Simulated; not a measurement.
# Phonons of ZrTi2 in the C11b ordering

Question: is the lattice of ZrTi2 in the C11b ordering stable, and if so, what are its coupling constant and resistivity?

Program: an electronic-structure code. Level of theory: DFT PBEsol, scalar-relativistic, plane waves, PAW. Results are calculated unless marked as measured.

The structure was built from a prototype and need not be the compound's stable phase.

### 1. Starting point

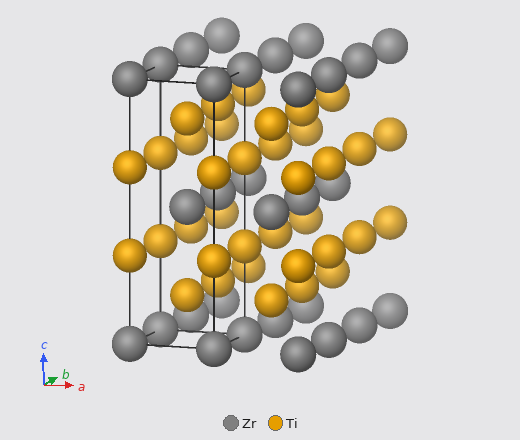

Start, viewed slightly off an axis; zirconium grey, titanium orange. 2×3×1 cells are drawn. This picture shows the conventional cell, with its axes. Some periodic images of atoms are drawn too.

As a file:

```cif
data_structure
_symmetry_space_group_name_H-M 'I4/mmm'
_symmetry_Int_Tables_number 139
_cell_length_a 3.3922
_cell_length_b 3.3922
_cell_length_c 10.1766
_cell_angle_alpha 90.000
_cell_angle_beta 90.000
_cell_angle_gamma 90.000
_cell_volume 117.10
loop_
_atom_site_label
_atom_site_type_symbol
_atom_site_symmetry_multiplicity
_atom_site_Wyckoff_symbol
_atom_site_fract_x
_atom_site_fract_y
_atom_site_fract_z
_atom_site_occupancy
Zr1 Zr 2 a 0.00000 0.00000 0.00000 1
Ti1 Ti 4 e 0.00000 0.00000 0.33333 1
```

### 2. Relaxing cell and atoms

The structure is brought to rest under this functional.

input.yaml reads:

```yaml
crystal:
  lattice:
    - [3.39219, 0.0, 0.0]
    - [0.0, 3.39219, 0.0]
    - [1.69609, 1.69609, 5.08828]
  atoms:
    - { symbol: Zr, position: [0.0, 0.0, 0.0] }
    - { symbol: Ti, position: [0.66666667, 0.66666667, 0.66666667] }
    - { symbol: Ti, position: [0.33333333, 0.33333333, 0.33333333] }
kpoints:
  mp_grid: { grid: [10, 10, 10] }
hamiltonian:
  xc: pbesol
scf:
  occupations: { method: gaussian, width: 0.1 }
output:
  forces: true
  stress: true
  eigenvalues: true
  write_density: true
  write_potential: true
  elf: true
  volumetric_format: npy
relax:
  adjacent_minimum: "off"
  f_tol: 0.005
  max_steps: 80
  cell: { stress_tol: 0.05 }
```

Command:

```sh
> dft run input.yaml --threads 4 --pin off --max-ram 8192MiB --backend cpu --events-out ev --progress --plain --runs-dir out
```

Numbers of over 12 decimals in the logs are rounded to 6 here.

Output:

```text
Engine: dft, x86_64-unknown-linux-gnu
Pseudopotentials: kind: paw
Pseudopotential: Zr, paw, valence charge 12, recommended cutoff 420 eV (normal), Zr.paw
Pseudopotential: Ti, paw, valence charge 12, recommended cutoff 420 eV (normal), Ti.paw
Functional definition: PBEsol
  exchange = pbesol_x
  correlation = pbesol_c
Crystal: 3 atoms, lattice volume = 58.551 Å³
Basis set: ecut = 420 eV, 1169 PW (Γ), exchange–correlation on 48×48×80 points (8 copies of the dense FFT grid, shifted against one another)
Bands: 22, of which v1, the nominal top of the filled ones, is band 18 counted from 1 (17 counted from 0)
Symmetry: 16 space group operations
Space group: I4/mmm (ITA 139), of the structure as read, at distance tolerance 3.9e-5 Å
k-points: 102 of 1000
Non-local potential: Zr, projectors of the file, l = 0: 3, l = 1: 2, l = 2: 2, l = 3: 2
Non-local potential: Ti, projectors of the file, l = 0: 3, l = 1: 2, l = 2: 3, l = 3: 1
PAW form: soft (Blöchl's): semilocal exchange-correlation on the pseudo side does not see the compensation charge
PAW frozen core: Zr, regenerated for the run's functional, and the local potential with it (the file was generated under x = pbe(κ = 0.804, μ = 0.219515), c = pbe(β = 0.066725))
PAW frozen core: Ti, regenerated for the run's functional, and the local potential with it (the file was generated under x = pbe(κ = 0.804, μ = 0.219515), c = pbe(β = 0.066725))
PAW one-centre angular grid: Zr, 590 points (default); XC on 64 Gauss nodes
PAW one-centre angular grid: Ti, 590 points (default); XC on 64 Gauss nodes
Initial density: superposition of atomic densities (neutral atoms: chi_scale 0, normalization atom), corrected by the library's trained network
Initial wavefunctions: pseudopotential atomic-orbital guess
Functional: x = pbesol(κ = 0.804, μ = 0.123457), c = pbesol(β = 0.046)
SCF iter   1: F=—  HF=-9076.016620 eV  |F-HF|=—  |Δ(HF+E_count)|=         —  Δρ=4.69e-3  dr2=2.12e-2  ethr=1.77e-3  ⟨swp⟩=4.0  Hψ=7998  notcnv=0
preconditioner: auto → Kerker (q_TF=auto, 2.516 Å⁻¹)  [metal: Δε(μ)=0.002 eV  Ē_g=2.349 eV  σ=0.100 eV  W_gap=0.01  n_scr=12 (ndim 8)  ℏωp=16.8 eV  f_vac=0.000  D(μ)=5.91/eV (n_scr^D=78)]
SCF iter   2: F=—  HF=-9076.013174 eV  |F-HF|=—  |Δ(HF+E_count)|=   3.45e-3  Δρ=2.48e-3  dr2=7.05e-3  ethr=5.89e-5  ⟨swp⟩=1.0  Hψ=3060  notcnv=0
SCF iter   3: F=—  HF=-9076.011895 eV  |F-HF|=—  |Δ(HF+E_count)|=   1.28e-3  Δρ=3.53e-4  dr2=9.97e-5  ethr=1.96e-5  ⟨swp⟩=2.0  Hψ=2832  notcnv=0
SCF iter   4: F=—  HF=-9076.011868 eV  |F-HF|=—  |Δ(HF+E_count)|=   2.65e-5  Δρ=1.31e-4  dr2=1.17e-5  ethr=2.77e-7  ⟨swp⟩=2.2  Hψ=2981  notcnv=0
SCF iter   5: F=—  HF=-9076.011866 eV  |F-HF|=—  |Δ(HF+E_count)|=   1.93e-6  Δρ=2.15e-5  dr2=2.37e-7  ethr=3.25e-8  ⟨swp⟩=2.1  Hψ=2857  notcnv=0
SCF iter   6: F=-9076.011866 eV  HF=-9076.011866 eV  |F-HF|=5.34e-9  |Δ(HF+E_count)|=   1.72e-8  Δρ=4.02e-6  dr2=8.72e-9  ethr=2.78e-10  ⟨swp⟩=8.5  Hψ=14452  notcnv=0
SCF 1 converged in 6 iterations: F = -9076.011866 eV  dr2 = 8.72e-9
  greatest PAW one-centre occupation: 0.999 electrons in one spin orbital (limit 2), on the Ti atom at site 2 (counted from 0), in its partial waves of l = 0
relax step   1: F+E_penalty+E_count = -9076.01186611 eV  Δ(F+E_penalty+E_count) = +0.000e0 eV  max|allowed force component| = 5.646e-1 eV/Å  Δτ_max = 0.0000 Å  P = -6.239 GPa  Ω = 58.551 Å³  (6 SCF iters, dr2 threshold 1.00e-7 eV, accepted)
Crystal: 3 atoms, lattice volume = 50.644 Å³
Basis set: ecut = 420 eV, 989 PW (Γ), exchange–correlation on 48×48×80 points (8 copies of the dense FFT grid, shifted against one another)
Initial density: handed on by an earlier stage of this run
Initial wavefunctions: those handed on with the density
SCF iter   1: F=—  HF=-9076.179483 eV  |F-HF|=—  |Δ(HF+E_count)|=         —  Δρ=2.67e-2  dr2=1.37e0  ethr=3.10e-3  ⟨swp⟩=6.9  Hψ=10680  notcnv=0
preconditioner: auto → Kerker (q_TF=auto, 2.577 Å⁻¹)  [metal: Δε(μ)=0.004 eV  Ē_g=2.700 eV  σ=0.100 eV  W_gap=0.02  n_scr=10 (ndim 8)  ℏωp=18.1 eV  f_vac=0.000  D(μ)=4.77/eV (n_scr^D=62)]
SCF iter   2: F=—  HF=-9076.046494 eV  |F-HF|=—  |Δ(HF+E_count)|=   1.33e-1  Δρ=1.12e-2  dr2=2.80e-1  ethr=3.10e-3  ⟨swp⟩=1.9  Hψ=3220  notcnv=0  defer=6
SCF iter   3: F=—  HF=-9076.008876 eV  |F-HF|=—  |Δ(HF+E_count)|=   3.76e-2  Δρ=1.89e-3  dr2=2.46e-3  ethr=7.77e-4  ⟨swp⟩=2.0  Hψ=3027  notcnv=0  defer=11
SCF iter   4: F=—  HF=-9076.008323 eV  |F-HF|=—  |Δ(HF+E_count)|=   5.53e-4  Δρ=4.83e-4  dr2=2.09e-4  ethr=6.83e-6  ⟨swp⟩=2.0  Hψ=2810  notcnv=0  defer=11
SCF iter   5: F=—  HF=-9076.008264 eV  |F-HF|=—  |Δ(HF+E_count)|=   5.82e-5  Δρ=1.03e-4  dr2=5.88e-6  ethr=5.81e-7  ⟨swp⟩=2.0  Hψ=2809  notcnv=0  defer=11
SCF iter   6: F=—  HF=-9076.008263 eV  |F-HF|=—  |Δ(HF+E_count)|=   1.17e-6  Δρ=2.28e-5  dr2=6.95e-7  ethr=8.33e-10  ⟨swp⟩=10.4  Hψ=17897  notcnv=0
SCF iter   7: F=-9076.008263 eV  HF=-9076.008263 eV  |F-HF|=5.94e-9  |Δ(HF+E_count)|=   7.72e-8  Δρ=4.49e-6  dr2=7.36e-9  ethr=8.33e-10  ⟨swp⟩=7.6  Hψ=12826  notcnv=0
SCF 2 converged in 7 iterations: F = -9076.008263 eV  dr2 = 7.36e-9
relax step   2: F+E_penalty+E_count = -9076.00826319 eV  Δ(F+E_penalty+E_count) = +3.603e-3 eV  max|allowed force component| = 2.813e-1 eV/Å  Δτ_max = 0.1263 Å  P = +10.531 GPa  Ω = 50.644 Å³  energy of the carried Pulay correction = +5.804e-4 eV  (7 SCF iters, dr2 threshold 3.00e-7 eV, rejected (line search))
Crystal: 3 atoms, lattice volume = 55.150 Å³
Basis set: ecut = 420 eV, 1093 PW (Γ), exchange–correlation on 48×48×80 points (8 copies of the dense FFT grid, shifted against one another)
iter 1 solved again at ethr=1.05e-3 eV; its pass at ethr=3.10e-3 eV (dr2=3.77e-1 eV) is discarded
SCF iter   1: F=—  HF=-9076.185363 eV  |F-HF|=—  |Δ(HF+E_count)|=         —  Δρ=1.34e-2  dr2=3.77e-1  ethr=1.05e-3  ⟨swp⟩=1.0  Hψ=14338  notcnv=0
preconditioner: auto → Kerker (q_TF=auto, 2.541 Å⁻¹)  [metal: Δε(μ)=0.009 eV  Ē_g=2.501 eV  σ=0.100 eV  W_gap=0.05  n_scr=12 (ndim 8)  ℏωp=17.3 eV  f_vac=0.000  D(μ)=5.95/eV (n_scr^D=78)]
SCF iter   2: F=—  HF=-9076.152319 eV  |F-HF|=—  |Δ(HF+E_count)|=   3.30e-2  Δρ=4.91e-3  dr2=6.00e-2  ethr=1.05e-3  ⟨swp⟩=2.0  Hψ=2623  notcnv=0
SCF iter   3: F=—  HF=-9076.144576 eV  |F-HF|=—  |Δ(HF+E_count)|=   7.74e-3  Δρ=9.84e-4  dr2=1.62e-3  ethr=1.67e-4  ⟨swp⟩=1.9  Hψ=2495  notcnv=0
SCF iter   4: F=—  HF=-9076.144286 eV  |F-HF|=—  |Δ(HF+E_count)|=   2.90e-4  Δρ=2.43e-4  dr2=4.81e-5  ethr=4.49e-6  ⟨swp⟩=2.0  Hψ=2806  notcnv=0
SCF iter   5: F=—  HF=-9076.144279 eV  |F-HF|=—  |Δ(HF+E_count)|=   7.21e-6  Δρ=4.98e-5  dr2=1.28e-6  ethr=1.34e-7  ⟨swp⟩=2.0  Hψ=2770  notcnv=0
[...]
[... from here on, the SCF cycles and remarks between the steps are left out ...]
relax step   4: F+E_penalty+E_count = -9076.14977271 eV  Δ(F+E_penalty+E_count) = -5.495e-3 eV  max|allowed force component| = 4.544e-2 eV/Å  Δτ_max = 0.0258 Å  P = +0.586 GPa  Ω = 54.749 Å³  energy of the carried Pulay correction = +2.689e-4 eV  (6 SCF iters, dr2 threshold 3.00e-7 eV, accepted)
relax step   5: F+E_penalty+E_count = -9076.15141089 eV  Δ(F+E_penalty+E_count) = -1.638e-3 eV  max|allowed force component| = 9.817e-3 eV/Å  Δτ_max = 0.0157 Å  P = -0.150 GPa  Ω = 55.230 Å³  energy of the carried Pulay correction = +2.339e-4 eV  (6 SCF iters, dr2 threshold 3.00e-7 eV, accepted)
relax step   6: F+E_penalty+E_count = -9076.15658570 eV  Δ(F+E_penalty+E_count) = -5.175e-3 eV  max|allowed force component| = 3.801e-2 eV/Å  Δτ_max = 0.0158 Å  P = -0.181 GPa  Ω = 55.372 Å³  energy of the carried Pulay correction = +2.236e-4 eV  (6 SCF iters, dr2 threshold 3.00e-7 eV, accepted)
relax step   7: F+E_penalty+E_count = -9076.18403103 eV  Δ(F+E_penalty+E_count) = -2.745e-2 eV  max|allowed force component| = 1.285e-1 eV/Å  Δτ_max = 0.0403 Å  P = -0.441 GPa  Ω = 55.776 Å³  energy of the carried Pulay correction = +1.946e-4 eV  (6 SCF iters, dr2 threshold 3.00e-7 eV, accepted)
relax step   8: F+E_penalty+E_count = -9076.18490049 eV  Δ(F+E_penalty+E_count) = -8.695e-4 eV  max|allowed force component| = 3.939e-1 eV/Å  Δτ_max = 0.0827 Å  P = -0.784 GPa  Ω = 56.118 Å³  energy of the carried Pulay correction = +1.700e-4 eV  (6 SCF iters, dr2 threshold 3.00e-7 eV, accepted)
relax step   9: F+E_penalty+E_count = -9076.20765768 eV  Δ(F+E_penalty+E_count) = -2.276e-2 eV  max|allowed force component| = 2.569e-2 eV/Å  Δτ_max = 0.0611 Å  P = +0.059 GPa  Ω = 55.518 Å³  energy of the carried Pulay correction = +2.131e-4 eV  (6 SCF iters, dr2 threshold 3.00e-7 eV, accepted)
relax step  10: F+E_penalty+E_count = -9076.20988009 eV  Δ(F+E_penalty+E_count) = -2.222e-3 eV  max|allowed force component| = 2.505e-3 eV/Å  Δτ_max = 0.0033 Å  P = +0.359 GPa  Ω = 55.303 Å³  energy of the carried Pulay correction = +2.287e-4 eV  (6 SCF iters, dr2 threshold 3.00e-7 eV, accepted)
relax step  11: F+E_penalty+E_count = -9076.21022972 eV  Δ(F+E_penalty+E_count) = -3.496e-4 eV  max|allowed force component| = 3.645e-4 eV/Å  Δτ_max = 0.0007 Å  P = -0.063 GPa  Ω = 55.505 Å³  energy of the carried Pulay correction = +2.140e-4 eV  (6 SCF iters, dr2 threshold 3.00e-7 eV, accepted)
relax step  12: F+E_penalty+E_count = -9076.21024126 eV  Δ(F+E_penalty+E_count) = -1.154e-5 eV  max|allowed force component| = 9.320e-4 eV/Å  Δτ_max = 0.0004 Å  P = +0.002 GPa  Ω = 55.468 Å³  energy of the carried Pulay correction = +2.167e-4 eV  (6 SCF iters, accepted)
Basis set: ecut = 420 eV, 1071 PW (Γ), exchange–correlation on 48×48×72 points (8 copies of the dense FFT grid, shifted against one another)
Initial wavefunctions: pseudopotential atomic-orbital guess (no wavefunctions were taken with the density)
iter 1 solved again at ethr=1.94e-8 eV; its pass at ethr=3.10e-3 eV (dr2=6.99e-6 eV) is discarded
SCF iter   1: F=—  HF=-9076.209971 eV  |F-HF|=—  |Δ(HF+E_count)|=         —  Δρ=1.45e-4  dr2=5.84e-7  ethr=1.94e-8  ⟨swp⟩=3.0  Hψ=14940  notcnv=0
preconditioner: auto → Kerker (q_TF=auto, 2.539 Å⁻¹)  [metal: Δε(μ)=0.005 eV  Ē_g=2.527 eV  σ=0.100 eV  W_gap=0.03  n_scr=10 (ndim 8)  ℏωp=17.3 eV  f_vac=0.000  D(μ)=4.72/eV (n_scr^D=60)]
SCF iter   2: F=—  HF=-9076.209996 eV  |F-HF|=—  |Δ(HF+E_count)|=   2.44e-5  Δρ=7.43e-5  dr2=1.61e-7  ethr=1.62e-9  ⟨swp⟩=1.1  Hψ=2445  notcnv=0
SCF iter   3: F=—  HF=-9076.209995 eV  |F-HF|=—  |Δ(HF+E_count)|=   7.83e-7  Δρ=3.90e-6  dr2=3.56e-9  ethr=4.48e-10  ⟨swp⟩=2.9  Hψ=4141  notcnv=0
SCF iter   4: F=—  HF=-9076.209995 eV  |F-HF|=—  |Δ(HF+E_count)|=  1.04e-10  Δρ=9.34e-7  dr2=4.10e-10  ethr=9.90e-12  ⟨swp⟩=1.5  Hψ=2295  notcnv=0
iter 5 did not close the SCF: its close was put off for the readings that it lacked (scf_convergence_deferred on its scf_iter line)
SCF iter   5: F=-9076.209995 eV  HF=-9076.209995 eV  |F-HF|=1.82e-12  |Δ(HF+E_count)|=  6.00e-11  Δρ=1.16e-7  dr2=6.64e-12  ethr=1.14e-12  ⟨swp⟩=2.0  Hψ=2491  notcnv=0
SCF iter   6: F=-9076.209995 eV  HF=-9076.209995 eV  |F-HF|=0.00e0  |Δ(HF+E_count)|=  1.82e-12  Δρ=2.77e-8  dr2=2.26e-13  ethr=1.00e-12  ⟨swp⟩=3.7  Hψ=8755  notcnv=0
SCF 13 converged in 6 iterations: F = -9076.209995 eV  dr2 = 2.26e-13
relax step  13: F+E_penalty+E_count = -9076.20999504 eV  Δ(F+E_penalty+E_count) = +2.462e-4 eV  max|allowed force component| = 1.058e-3 eV/Å  Δτ_max = 0.0000 Å  P = +0.008 GPa  Ω = 55.468 Å³  stress off target by 9.57e-3 GPa  SCF on the basis re-selected at this cell (its energy is not comparable with the rows above)  (6 SCF iters)
basis re-selected at this cell: Δ(F+E_penalty+E_count) = +2.462e-4 eV, ΔP = +0.006 GPa vs the last step (what re-selecting the basis moved, of the pressure what is left beyond the Pulay correction that the steps carried, after the strain that the cell walked since its last selection, with what the two solves' SCF thresholds leave and, on support functions, any second-order correction that the steps lacked; it is no measure of the basis error at this ecutwfc). The dense FFT grid was sized anew with the basis: this SCF ran on 24×24×36 points, the steps before it on 24×24×40, so part of this shift can come from that change (see relax.cell in the input reference). [rest of the remark cut]
SCF converged after 6 iterations
Free energy (F): -9076.209995 eV
Harris-Foulkes:  -9076.209995 eV  (|F-HF|=0.00e0)
Internal energy: -9076.186373 eV  (E = F + TS)
E sigma→0 (E₀):  -9076.198184 eV
Entropy (-TS):   -0.023623 eV (-7.874 meV/atom)
Fermi energy:    14.017265 eV
--- Per-component energies (eV) ---
  E_band       = -382.672899
  E_kinetic    = 881.260413
  E_local      = -2256.687008  (includes V_loc(G=0)·N_el)
  E_nonlocal   = 102.370829
  E_hartree    = 874.507497
  E_xc         = -354.551017
  E_vxc        = -434.296256  (∫ρ·V_xc dr)
  E_paw        = -4946.167034  (= ΣΔE_a)
  E_vpaw       = -424.336142  (= ΣTr[D̂ρ^β])
  E_aug_tail   = 0.000257  (compensation charges beyond the density's cutoff)
  E_ewald      = -3377.364800
  E_core_change = 0.444489  (= ΣΔE_core)
  E_smearing   = -0.023623  (= −TS)
  E_closure    = 0.000000  (closes the sum)
  Σ components = -9076.209995   (vs F -9076.209995, Δ=0.00e0)
--- Forces (eV/Å), atoms counted from 1 ---
  atom   1  Zr     0.00000000    -0.00000000     0.00000000
  atom   2  Ti    -0.00000000    -0.00000000     0.00105820
  atom   3  Ti     0.00000000     0.00000000    -0.00105820
  max |Σ_I F_I| component: 3.47e-18 eV/Å
--- Stress (GPa, compression-positive) ---
        0.007421       0.000000      -0.000000
        0.000000       0.007421      -0.000000
       -0.000000      -0.000000       0.009573
  P = ⅓ Tr σ = 0.0081 GPa (0.081 kbar)
--- Band table (eV; the first three rows and the last of 102) ---
  k-point 0: bands = [... 14 lower, 12.4451, 12.8664, 13.2221, 14.2800, 15.4512, 15.4512, 15.4781, 15.4781]
  k-point 1: bands = [... 14 lower, 12.1744, 13.0811, 13.2129, 14.3070, 15.2064, 15.2064, 15.4245, 15.4245]
  k-point 2: bands = [... 14 lower, 11.8461, 12.7098, 13.7632, 14.3833, 14.8718, 14.8718, 15.3513, 15.3513]
  k-point 101: bands = [... 14 lower, 12.6620, 12.8090, 13.7819, 14.1397, 14.1501, 14.4621, 14.7172, 16.0114]
--- Relaxed structure (12 steps of the walk, 11 accepted, 1 SCFs on fresh bases) ---
  F+E_penalty+E_count = -9076.20999504 eV   max|allowed force component| = 1.058e-3 eV/Å   (the final SCF, on the basis selected at the relaxed cell)
  cell:  # Å, volume = 55.4676 Å³
    - [3.448181, -4.161903532277567e-13, 1.6941780505254533e-6]
    - [-4.1619035340782087e-13, 3.448181, 1.6941780505204044e-6]
    - [1.724088, 1.724088, 4.665082523421]
  atoms:
    - { symbol: Zr, position: [2.2728239481084873e-19, 2.27284345599248e-19, -4.545670903789657e-19] }
    - { symbol: Ti, position: [0.685286, 0.685286, 0.629428] }
    - { symbol: Ti, position: [0.314714, 0.314714, 0.370572] }
```

It took 19 s on 4 threads of Intel Xeon 6975P-C (Granite Rapids), shared host; peak memory 0.54 GiB.

The steps of the relaxation:

| step | energy less that of the first step (eV) | largest force component (eV/Å) | pressure (GPa) | volume (Å³) |
| --- | --- | --- | --- | --- |
| 1 | 0.0000 | 0.5646 | -6.24 | 58.55 |
| 2 | 0.0036 | 0.2813 | 10.53 | 50.64 |
| 3 | -0.1324 | 0.1770 | -0.45 | 55.15 |
| 4 | -0.1379 | 0.0454 | 0.59 | 54.75 |
| 5 | -0.1395 | 0.0098 | -0.15 | 55.23 |
| 6 | -0.1447 | 0.0380 | -0.18 | 55.37 |
| 7 | -0.1722 | 0.1285 | -0.44 | 55.78 |
| 8 | -0.1730 | 0.3939 | -0.78 | 56.12 |
| 9 | -0.1958 | 0.0257 | 0.06 | 55.52 |
| 10 | -0.1980 | 0.0025 | 0.36 | 55.30 |
| 11 | -0.1984 | 0.0004 | -0.06 | 55.50 |
| 12 | -0.1984 | 0.0009 | 0.00 | 55.47 |
| 13* | -0.1981 | 0.0011 | 0.01 | 55.47 |

Relaxation steps marked * repeat the geometry before them on a plane-wave basis chosen anew for their cell, so energy and pressure can jump there. Relaxation step 2 was tried and not accepted.

Forces are held to the 16 operations that the run works with; a distortion that breaks them can't arise in this run.

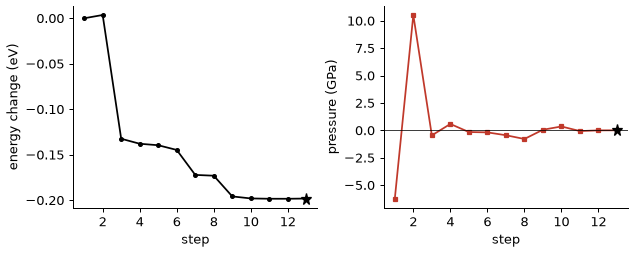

Energy and pressure along the relaxation. Stars mark steps on a basis chosen anew.

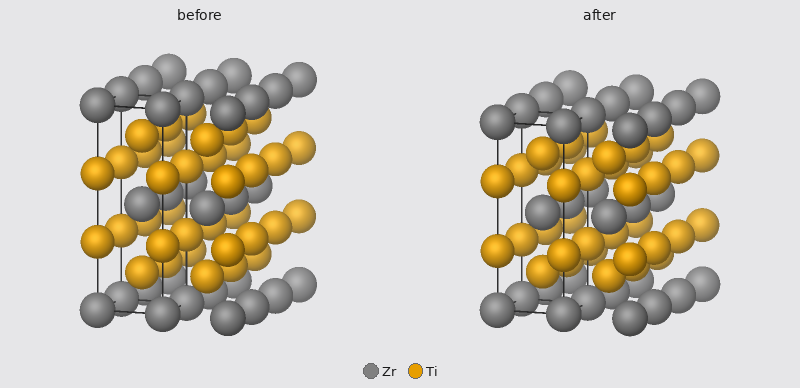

Before and after, at one scale.

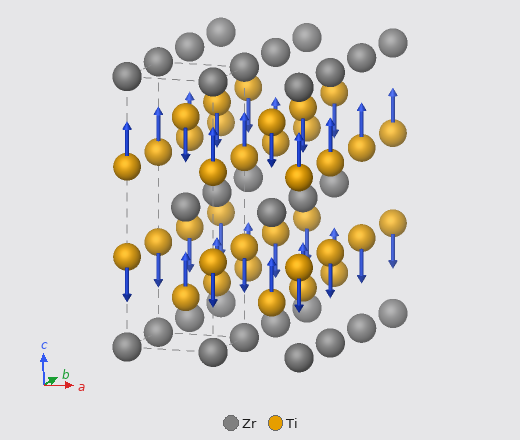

Displacements in the relaxation, exaggerated, measured against the changing cell; the longest in the cell stands for 0.17 Å. 2×3×1 conventional cells are drawn. Some periodic images of atoms are drawn too.

| conventional cell, symmetrised | before | after | change |
| --- | --- | --- | --- |
| a (Å) | 3.392 | 3.448 | +1.7 % |
| b (Å) | 3.392 | 3.448 | +1.7 % |
| c (Å) | 10.177 | 9.330 | -8.3 % |
| volume (Å³/atom) | 19.52 | 18.49 | -5.3 % |

The atoms that moved most (Å, as changes of fractional coordinates times the final cell):

| atom | dx | dy | dz | length |
| --- | --- | --- | --- | --- |
| Ti2 | 0.000 | 0.000 | -0.174 | 0.174 |
| Ti3 | 0.000 | 0.000 | 0.174 | 0.174 |

Final coordinates:

```xyz
3
Lattice="3.4482 0.0000 0.0000 0.0000 3.4482 0.0000 1.7241 1.7241 4.6651" Properties=species:S:1:pos:R:3 pbc="T T T"
Zr    0.0000    0.0000    0.0000
Ti    3.4482    3.4482    2.9363
Ti    1.7241    1.7241    1.7287
```

Numbers from this step:

* pressure: 0.008138 GPa
* volume per atom: 18.49 Å³
* metallic on mesh: yes
* gap on the k-mesh: 0 eV

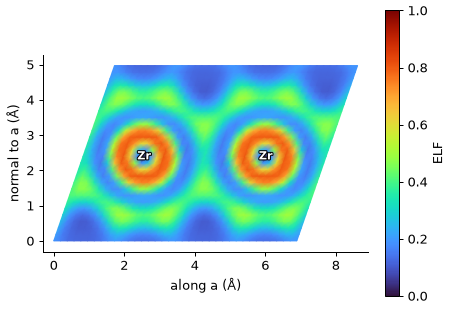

ELF in the ac plane of the cell as run, not the conventional one, at fractional y = 0.000, with atoms of Zr within 0.2 Å of it. It is the smooth field of the valence electrons, not physical close to the nuclei. The map starts off the cell's origin, so that atoms lie inside it.

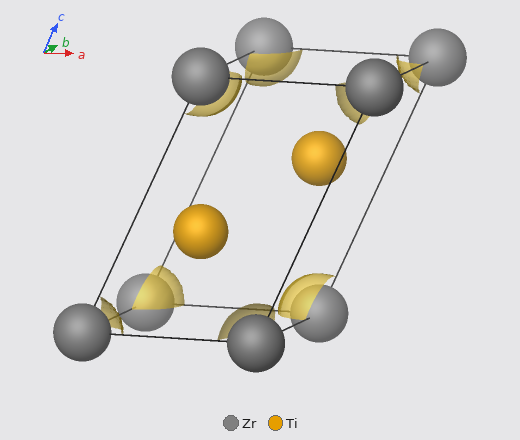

Surface of ELF = 0.73. Drawn on the cell as run, not the conventional one.

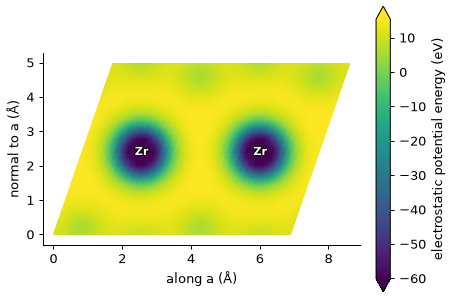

Electrostatic potential energy in the ac plane of the cell as run, not the conventional one, at fractional y = 0.000, with atoms of Zr within 0.2 Å of it. With pseudopotentials it is smooth inside the atoms' cores, unlike the true potential. The map starts off the cell's origin, so that atoms lie inside it.

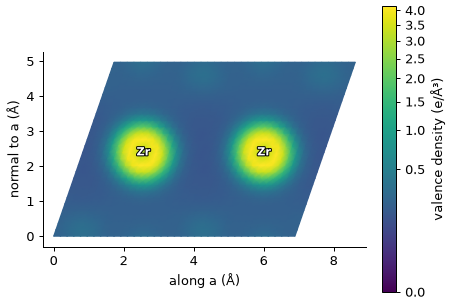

Valence density in the ac plane of the cell as run, not the conventional one, at fractional y = 0.000, with atoms of Zr within 0.2 Å of it. It is the smooth field of the valence electrons, not physical close to the nuclei. The map starts off the cell's origin, so that atoms lie inside it. The colour scale is stretched toward low values.

The largest force is now 0.0011 eV/Å and the largest stress component 0.0096 GPa.

[end of part 1 of 3]

[Logs are printed without paths, hosts, clocks, repeated set-up lines and the standing remarks that a program may print on its own settings, such as how far it seeks lower states.]

[Hosts, paths, dates, database ids (printed as entryN), source tags and the programs' standing remarks are cut or masked in the printed files.]
